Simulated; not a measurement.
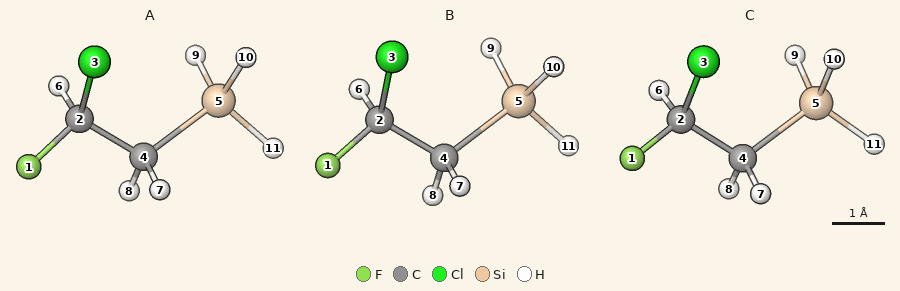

3 geometries from one relaxation of C2H6ClFSi, in shuffled order. A ball-and-stick model, seen from a free direction.

The run was meant to prepare an end point of a later path (torsion) calculation, from a guessed geometry; whether the relaxed structure still is that end point isn't judged here.

All numbers below come from RKS r2SCANh-D4/6-31G. Settings: no spin polarisation; force threshold 0.015 eV/Å; at most 40 steps.

> Order the frames from highest to lowest energy.

C, A, B. They are steps 0, 2, 9, at +54.9 kJ/mol, +1.61 kJ/mol relative to the last. The largest move after the best rigid fit is that of H10, 0.41 Å. By element the largest moves are H 0.41 Å, Cl 0.25 Å, F 0.24 Å, C 0.09 Å, Si 0.06 Å. Among the contacts that change: Cl3–Si5 3.253 → 3.490 Å, C2–Cl3 1.760 → 1.883 Å, F1–C2 1.321 → 1.411 Å, C4–Si5 1.879 → 1.927 Å. Among the angles between lasting bonds that change: C4–Si5–H10 106.5° → 111.4°, C4–C2–H6 110.8° → 115.6°, C2–C4–H7 113.8° → 109.3°. Among other motions, groups turn about C4–Si5 by about 20°. Over 9 geometry steps the energy falls by 54.9 kJ/mol. The largest force component goes from 3.2 to 0.0044 eV/Å. Cost: 25 s on 1 thread of AMD EPYC 9B45 (Zen 5) (shared host), peak memory 0.2 GiB.
